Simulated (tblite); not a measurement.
# C3H12N2Si: geometry relaxation (part 1 of 4)

System: C3H12N2Si.
Method: GFN2-xTB geometry optimisation, gas phase (tblite 0.8.0).

It belongs to a series of runs on one base structure; here: H on N replaced by iPr.

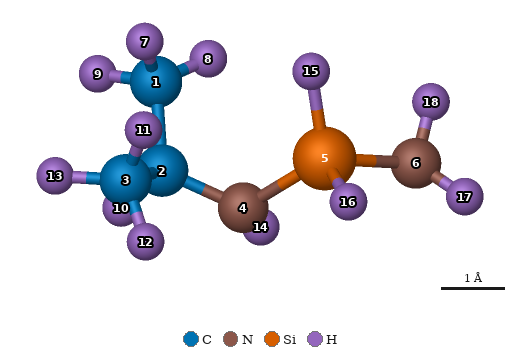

*The structure as given in the input (ball-and-stick view, seen at a tilt; atoms are numbered from 1 in the order of the input).*

**Input**
```
{"job": {"kind": "relax", "xc": "GFN2-xTB", "basis": "xTB"}, "charge": 0, "multiplicity": 1}
C     -1.068100     1.120300     1.063600
C     -1.037400     0.451100    -0.279500
C     -1.818800    -0.848900    -0.276600
N      0.256300     0.262000    -0.845900
Si     1.404300    -0.711000     0.072000
N      3.000900     0.093900    -0.097800
H     -1.381200     0.352400     1.807300
H     -0.155400     1.634700     1.376700
H     -1.899700     1.875100     1.096000
H     -1.583700     1.126000    -0.966100
H     -1.643000    -1.478600     0.610700
H     -1.556000    -1.391900    -1.195300
H     -2.914100    -0.568000    -0.246000
H      0.671300     1.104500    -1.256400
H      1.134600    -0.852300     1.488600
H      1.600200    -2.076800    -0.452400
H      3.712300    -0.496700    -0.556500
H      3.268600     0.410300     0.851800
```

The first line tells a small driver script what to run in tblite; the rest is the geometry in Å.

Run on 1 CPU thread, shared host.

Command:
```bash
OMP_NUM_THREADS=1 python <driver script> task.json out
```

**Log**
```
step      E/eV     max force
  0    -547.86321    2.329
  1    -548.08992    0.820
  2    -548.15894    0.478
  3    -548.19663    0.586
  4    -548.23602    0.505
  5    -548.25990    0.314
  6    -548.27619    0.306
  7    -548.28984    0.284
  8    -548.29826    0.238
  9    -548.30390    0.189
 10    -548.30904    0.181
 11    -548.31404    0.272
 12    -548.31857    0.249
 13    -548.32200    0.137
 14    -548.32518    0.144
 15    -548.32934    0.200
 16    -548.33400    0.266
 17    -548.33819    0.228
 18    -548.34195    0.136
 19    -548.34610    0.203
 20    -548.35158    0.226
 21    -548.35864    0.266
 22    -548.36599    0.218
 23    -548.37274    0.187
 24    -548.37945    0.225
 25    -548.38760    0.272
 26    -548.39696    0.254
 27    -548.40560    0.221
 28    -548.41089    0.255
 29    -548.41526    0.297
 30    -548.42052    0.183
 31    -548.42587    0.135
 32    -548.42871    0.188
 33    -548.43208    0.166
 34    -548.43653    0.139
 35    -548.44013    0.115
 36    -548.44326    0.133
 37    -548.44614    0.138
 38    -548.44888    0.136
 39    -548.45183    0.107
 40    -548.45454    0.109
 41    -548.45770    0.142
 42    -548.46034    0.135
 43    -548.46401    0.152
 44    -548.46696    0.149
 45    -548.46939    0.144
 46    -548.47169    0.157
 47    -548.47432    0.150
 48    -548.47643    0.157
 49    -548.47826    0.114
 50    -548.47967    0.097
 51    -548.48133    0.096
 52    -548.48258    0.096
 53    -548.48416    0.131
 54    -548.48519    0.097
 55    -548.48636    0.115
 56    -548.48783    0.093
 57    -548.48965    0.096
 58    -548.49067    0.091
 59    -548.49175    0.111
 60    -548.49268    0.088
 61    -548.49353    0.066
 62    -548.49408    0.058
 63    -548.49460    0.063
 64    -548.49504    0.065
 65    -548.49556    0.070
 66    -548.49606    0.056
 67    -548.49643    0.034
 68    -548.49664    0.029
 69    -548.49681    0.033
 70    -548.49703    0.050
 71    -548.49732    0.050
 72    -548.49758    0.033
 73    -548.49774    0.025
 74    -548.49785    0.028
 75    -548.49797    0.028
 76    -548.49814    0.028
 77    -548.49831    0.032
 78    -548.49844    0.031
 79    -548.49855    0.028
 80    -548.49869    0.027
 81    -548.49886    0.028
 82    -548.49901    0.026
 83    -548.49911    0.020
 84    -548.49918    0.023
 85    -548.49925    0.023
 86    -548.49932    0.020
 87    -548.49937    0.014
 88    -548.49940    0.010
 89    -548.49942    0.010
 90    -548.49945    0.011
 91    -548.49948    0.015
 92    -548.49951    0.014
 93    -548.49953    0.009
```

**Trajectory as extended XYZ (Å, eV, eV/Å), 45 of the 94 frames kept, from step=0 to step=93**
```
18
Properties=species:S:1:pos:R:3:forces:R:3 step=0 energy=-547.86321
C    -1.0681    1.1203    1.0636   -1.5040   0.4930   1.7090
C    -1.0374    0.4511   -0.2795   -0.6330   0.7190  -1.0820
C    -1.8188   -0.8489   -0.2766   -1.1350  -0.1340   0.1050
N     0.2563    0.2620   -0.8459    1.8500  -0.5870   0.4940
Si    1.4043   -0.7110    0.0720    0.9100   0.6100  -1.1190
N     3.0009    0.0939   -0.0978   -0.7530  -0.5900   0.6090
H    -1.3812    0.3524    1.8073    0.6410   0.6310  -0.1230
H    -0.1554    1.6347    1.3767   -0.1560  -0.3570  -0.2350
H    -1.8997    1.8751    1.0960    0.7350  -0.4760  -0.0350
H    -1.5837    1.1260   -0.9661    0.1400  -0.1200  -0.1720
H    -1.6430   -1.4786    0.6107    0.2310   0.2520  -0.4870
H    -1.5560   -1.3919   -1.1953   -0.4020   0.0640   0.4500
H    -2.9141   -0.5680   -0.2460    1.0580  -0.5800  -0.2450
H     0.6713    1.1045   -1.2564   -0.3460  -0.4390   0.3050
H     1.1346   -0.8523    1.4886   -0.2060   0.0420   0.3440
H     1.6002   -2.0768   -0.4524   -0.3140   0.1420  -0.1240
H     3.7123   -0.4967   -0.5565   -0.5000   0.7000   0.8130
H     3.2686    0.4103    0.8518    0.3840  -0.3690  -1.2070
18
Properties=species:S:1:pos:R:3:forces:R:3 step=2 energy=-548.15894
C    -1.0997    1.1312    1.0958    0.0810  -0.1270  -0.2830
C    -1.0463    0.4634   -0.2975    0.0430  -0.0030   0.1330
C    -1.8404   -0.8486   -0.2773    0.3180   0.1670  -0.0370
N     0.2931    0.2501   -0.8266   -0.1370   0.0920   0.4490
Si    1.4327   -0.7010    0.0491    0.0470  -0.3460   0.2250
N     2.9791    0.0760   -0.0851   -0.1320   0.0080   0.0220
H    -1.3632    0.3665    1.8114    0.2210   0.0240   0.4010
H    -0.1633    1.6220    1.3694   -0.1570  -0.2150  -0.1080
H    -1.8859    1.8684    1.0970   -0.2180   0.2860   0.1060
H    -1.5812    1.1277   -0.9786    0.1380   0.0940  -0.3510
H    -1.6346   -1.4706    0.5961    0.2170   0.1330  -0.1930
H    -1.5708   -1.3910   -1.1809   -0.3040  -0.1140   0.0920
H    -2.8908   -0.5855   -0.2541   -0.1870  -0.2180  -0.1530
H     0.6633    1.0931   -1.2489   -0.0260  -0.1340   0.0650
H     1.1287   -0.8501    1.4935   -0.0660   0.0740  -0.1720
H     1.5893   -2.0719   -0.4575   -0.2340   0.0440  -0.1850
H     3.6976   -0.4749   -0.5314    0.0140   0.1830   0.2050
H     3.2836    0.4015    0.8196    0.3810   0.0530  -0.2150
18
Properties=species:S:1:pos:R:3:forces:R:3 step=4 energy=-548.23602
C    -1.1124    1.1293    1.0929   -0.0680  -0.0130  -0.0760
C    -1.0480    0.4693   -0.2980   -0.1050   0.0510  -0.0020
C    -1.8339   -0.8374   -0.2807   -0.0330  -0.0050  -0.0760
N     0.3002    0.2509   -0.7892   -0.1580   0.1330   0.2040
Si    1.4421   -0.7185    0.0550   -0.3910  -0.1530   0.2800
N     2.9638    0.0710   -0.0801    0.1770   0.2450  -0.0470
H    -1.3414    0.3749    1.8382    0.0540   0.0550   0.1350
H    -0.1745    1.6041    1.3591    0.0760   0.0240  -0.0900
H    -1.8922    1.8818    1.1048   -0.1100   0.0640   0.1080
H    -1.5694    1.1334   -1.0055    0.2580  -0.0460  -0.0680
H    -1.6156   -1.4594    0.5797    0.2210   0.0340   0.0770
H    -1.5956   -1.3992   -1.1716   -0.0490  -0.1460  -0.2140
H    -2.8919   -0.6072   -0.2670   -0.1940  -0.0590  -0.0180
H     0.6591    1.0795   -1.2415    0.0810  -0.0840   0.0360
H     1.1217   -0.8449    1.4856   -0.0600  -0.0190   0.0300
H     1.5693   -2.0692   -0.4731   -0.1490  -0.1810  -0.2360
H     3.6948   -0.4560   -0.5106    0.2620  -0.1600  -0.2440
H     3.3151    0.4039    0.7961    0.1860   0.2600   0.2030
18
Properties=species:S:1:pos:R:3:forces:R:3 step=6 energy=-548.27619
C    -1.1255    1.1296    1.0909   -0.0550   0.1090   0.1490
C    -1.0556    0.4750   -0.2986   -0.1380  -0.0390  -0.0030
C    -1.8346   -0.8332   -0.2881   -0.1880  -0.1930  -0.0760
N     0.2989    0.2574   -0.7532    0.0300   0.0210   0.0410
Si    1.4340   -0.7345    0.0700    0.0910   0.1310  -0.0380
N     2.9632    0.0765   -0.0781    0.1720  -0.0440   0.0670
H    -1.3243    0.3848    1.8613   -0.0670   0.0830  -0.0890
H    -0.1785    1.5939    1.3462    0.0600   0.1290  -0.1200
H    -1.9013    1.8923    1.1162   -0.0220  -0.0830   0.0950
H    -1.5481    1.1356   -1.0274    0.1320   0.0050   0.0230
H    -1.5908   -1.4491    0.5722    0.1110   0.0510   0.0420
H    -1.6145   -1.4114   -1.1765    0.0580  -0.0240  -0.1820
H    -2.9012   -0.6253   -0.2759   -0.0570  -0.0090   0.0830
H     0.6613    1.0657   -1.2344    0.1070  -0.0440   0.0230
H     1.1128   -0.8434    1.4858   -0.0810  -0.1030   0.2770
H     1.5472   -2.0769   -0.4965   -0.1110  -0.0790  -0.1390
H     3.7033   -0.4499   -0.5087    0.0140  -0.0800  -0.2020
H     3.3448    0.4190    0.7889   -0.0560   0.1680   0.0480
18
Properties=species:S:1:pos:R:3:forces:R:3 step=8 energy=-548.29826
C    -1.1334    1.1353    1.0951    0.0210   0.0330  -0.0090
C    -1.0667    0.4745   -0.2972    0.0350  -0.0540   0.0190
C    -1.8434   -0.8417   -0.2969   -0.0020  -0.0280  -0.0150
N     0.2979    0.2626   -0.7301    0.0910  -0.0730   0.0130
Si    1.4353   -0.7373    0.0787    0.2330   0.0460   0.0040
N     2.9742    0.0760   -0.0737   -0.0050  -0.1880   0.0790
H    -1.3199    0.3945    1.8696   -0.0820   0.0230  -0.0630
H    -0.1776    1.5971    1.3311   -0.0420   0.1280  -0.1050
H    -1.9097    1.8945    1.1292   -0.0430  -0.0380   0.0650
H    -1.5285    1.1379   -1.0385   -0.0330   0.0430   0.0390
H    -1.5704   -1.4403    0.5700   -0.0150   0.0060  -0.0750
H    -1.6215   -1.4195   -1.1907    0.0270   0.0730  -0.0220
H    -2.9117   -0.6361   -0.2751    0.0170  -0.0520   0.0920
H     0.6695    1.0555   -1.2291    0.0320  -0.0240   0.0320
H     1.1032   -0.8495    1.5019   -0.0020  -0.1100   0.0920
H     1.5274   -2.0844   -0.5180   -0.0770   0.1500   0.0040
H     3.7089   -0.4515   -0.5205   -0.0760   0.0240  -0.0440
H     3.3578    0.4386    0.7883   -0.0810   0.0400  -0.1070
18
Properties=species:S:1:pos:R:3:forces:R:3 step=11 energy=-548.31404
C    -1.1373    1.1416    1.0940   -0.0200  -0.0210  -0.0720
C    -1.0678    0.4708   -0.2960    0.0750   0.0590  -0.0160
C    -1.8470   -0.8466   -0.3039    0.0990   0.1110   0.0290
N     0.3061    0.2577   -0.7137   -0.0280  -0.0120   0.0100
Si    1.4508   -0.7380    0.0919   -0.2070  -0.0970   0.1480
N     2.9823    0.0569   -0.0643   -0.0360  -0.0080  -0.0320
H    -1.3261    0.4028    1.8678    0.0390  -0.0170   0.0030
H    -0.1825    1.6166    1.3088   -0.0800   0.0680  -0.0160
H    -1.9215    1.8914    1.1442   -0.0480  -0.0020  -0.0480
H    -1.5187    1.1424   -1.0385   -0.0200  -0.0170   0.0330
H    -1.5586   -1.4373    0.5606   -0.0050  -0.0990  -0.0440
H    -1.6227   -1.4153   -1.2036   -0.0160   0.0750   0.0230
H    -2.9167   -0.6494   -0.2629    0.0490  -0.0250   0.0310
H     0.6786    1.0455   -1.2209    0.0010  -0.0260   0.0440
H     1.0992   -0.8681    1.5198    0.0780  -0.0760  -0.0700
H     1.5058   -2.0709   -0.5317   -0.0070   0.0760   0.0160
H     3.7084   -0.4526   -0.5363    0.0690  -0.0170  -0.0030
H     3.3588    0.4587    0.7786    0.0570   0.0300  -0.0360
18
Properties=species:S:1:pos:R:3:forces:R:3 step=13 energy=-548.32200
C    -1.1420    1.1448    1.0894   -0.0410   0.0300   0.0280
C    -1.0632    0.4726   -0.2963   -0.0520   0.0460   0.0190
C    -1.8424   -0.8419   -0.3059    0.0160  -0.0090   0.0380
N     0.3109    0.2528   -0.7020   -0.0740   0.0420  -0.0080
Si    1.4496   -0.7443    0.1090   -0.1370   0.0080   0.0040
N     2.9828    0.0417   -0.0595   -0.0220   0.0290  -0.0380
H    -1.3262    0.4073    1.8667    0.1000  -0.0100  -0.0110
H    -0.1926    1.6338    1.2933   -0.0530   0.0510   0.0480
H    -1.9323    1.8889    1.1497   -0.0500  -0.0220  -0.1130
H    -1.5147    1.1448   -1.0371    0.0110  -0.0140  -0.0210
H    -1.5515   -1.4425    0.5500    0.0470  -0.0930  -0.0030
H    -1.6252   -1.4061   -1.2088    0.0020   0.0590  -0.0240
H    -2.9145   -0.6602   -0.2529    0.0540   0.0510   0.0090
H     0.6844    1.0369   -1.2121    0.0440   0.0050   0.0260
H     1.1023   -0.8859    1.5271    0.0460  -0.0680   0.0710
H     1.4912   -2.0560   -0.5389    0.0220  -0.0890  -0.0220
H     3.7111   -0.4528   -0.5443    0.0320  -0.0290   0.0290
H     3.3638    0.4724    0.7665    0.0560   0.0110  -0.0340
18
Properties=species:S:1:pos:R:3:forces:R:3 step=15 energy=-548.32934
C    -1.1488    1.1500    1.0868   -0.0170   0.0590   0.0630
C    -1.0628    0.4775   -0.2944   -0.0880  -0.0270   0.0350
C    -1.8362   -0.8383   -0.3044   -0.0510  -0.1040   0.0100
N     0.3093    0.2518   -0.6923   -0.0020   0.0370   0.0020
Si    1.4393   -0.7496    0.1239    0.1350   0.0530  -0.1380
N     2.9804    0.0300   -0.0582   -0.0130   0.0020  -0.0090
H    -1.3179    0.4101    1.8652    0.0870   0.0090  -0.0010
H    -0.2067    1.6537    1.2840   -0.0200   0.0620   0.0740
H    -1.9469    1.8850    1.1448   -0.0800  -0.0290  -0.0890
H    -1.5114    1.1461   -1.0378   -0.0130   0.0120  -0.0590
H    -1.5415   -1.4551    0.5397    0.0750  -0.0250  -0.0020
H    -1.6274   -1.3923   -1.2150    0.0200   0.0410  -0.0510
H    -2.9081   -0.6653   -0.2430    0.0060   0.0830   0.0200
H     0.6929    1.0302   -1.2020    0.0460   0.0480   0.0130
H     1.1093   -0.9077    1.5393    0.0110  -0.0500   0.1370
H     1.4803   -2.0493   -0.5464    0.0220  -0.1160  -0.0070
H     3.7150   -0.4550   -0.5479   -0.0930  -0.0280   0.0650
H     3.3724    0.4845    0.7518   -0.0230  -0.0280  -0.0650
18
Properties=species:S:1:pos:R:3:forces:R:3 step=17 energy=-548.33819
C    -1.1579    1.1600    1.0864    0.0060   0.0300   0.0040
C    -1.0666    0.4822   -0.2901    0.0240  -0.0560  -0.0080
C    -1.8304   -0.8395   -0.3013   -0.0420  -0.0470  -0.0380
N     0.3063    0.2535   -0.6819    0.1040   0.0040   0.0470
Si    1.4314   -0.7542    0.1350    0.2120  -0.0300  -0.0770
N     2.9767    0.0176   -0.0587   -0.0070   0.0180  -0.0130
H    -1.3013    0.4135    1.8626    0.0310   0.0500   0.0380
H    -0.2261    1.6845    1.2794   -0.0220   0.0680   0.0560
H    -1.9716    1.8776    1.1308   -0.0910  -0.0410   0.0030
H    -1.5095    1.1474   -1.0412   -0.0350  -0.0170  -0.0320
H    -1.5247   -1.4744    0.5272    0.0680   0.0590  -0.0320
H    -1.6277   -1.3711   -1.2263    0.0000   0.0010  -0.0410
H    -2.8997   -0.6642   -0.2284   -0.0540   0.0390   0.0390
H     0.7064    1.0263   -1.1883   -0.0140   0.0700   0.0280
H     1.1210   -0.9389    1.5614    0.0210   0.0040  -0.0320
H     1.4702   -2.0492   -0.5544    0.0180  -0.0520   0.0420
H     3.7144   -0.4621   -0.5485   -0.1320  -0.0750   0.0390
H     3.3803    0.4975    0.7304   -0.0860  -0.0230  -0.0230
18
Properties=species:S:1:pos:R:3:forces:R:3 step=19 energy=-548.34610
C    -1.1655    1.1702    1.0861   -0.0010  -0.0290  -0.0620
C    -1.0676    0.4828   -0.2875    0.1210   0.0010  -0.0320
C    -1.8287   -0.8430   -0.3015    0.0300   0.0940  -0.0440
N     0.3109    0.2557   -0.6696    0.0800   0.0020   0.0670
Si    1.4366   -0.7609    0.1397   -0.0400  -0.0960   0.0540
N     2.9738    0.0103   -0.0610    0.0110   0.0680  -0.0630
H    -1.2851    0.4204    1.8633   -0.0140   0.0750   0.0490
H    -0.2442    1.7153    1.2798   -0.0690   0.0580  -0.0010
H    -1.9986    1.8677    1.1194   -0.0400  -0.0730   0.0620
H    -1.5095    1.1462   -1.0457    0.0160  -0.0780   0.0330
H    -1.5054   -1.4862    0.5148    0.0230   0.0790  -0.0550
H    -1.6283   -1.3539   -1.2392   -0.0540  -0.0300  -0.0040
H    -2.8965   -0.6606   -0.2134   -0.0170  -0.0330   0.0320
H     0.7165    1.0284   -1.1745   -0.0510   0.0440   0.0620
H     1.1325   -0.9642    1.5762    0.0470   0.0420  -0.1930
H     1.4636   -2.0541   -0.5581    0.0320  -0.0180   0.0600
H     3.7058   -0.4750   -0.5472   -0.0130  -0.1280  -0.0250
H     3.3809    0.5073    0.7125   -0.0620   0.0220   0.0610
```

Cost: the GFN2-xTB geometry optimisation behind this (18 atoms in its input) took 0.58 s of wall time on one thread of Arm Neoverse V1, with a peak memory of 0.18 GiB. The machine was shared with other jobs, which can slow a run.
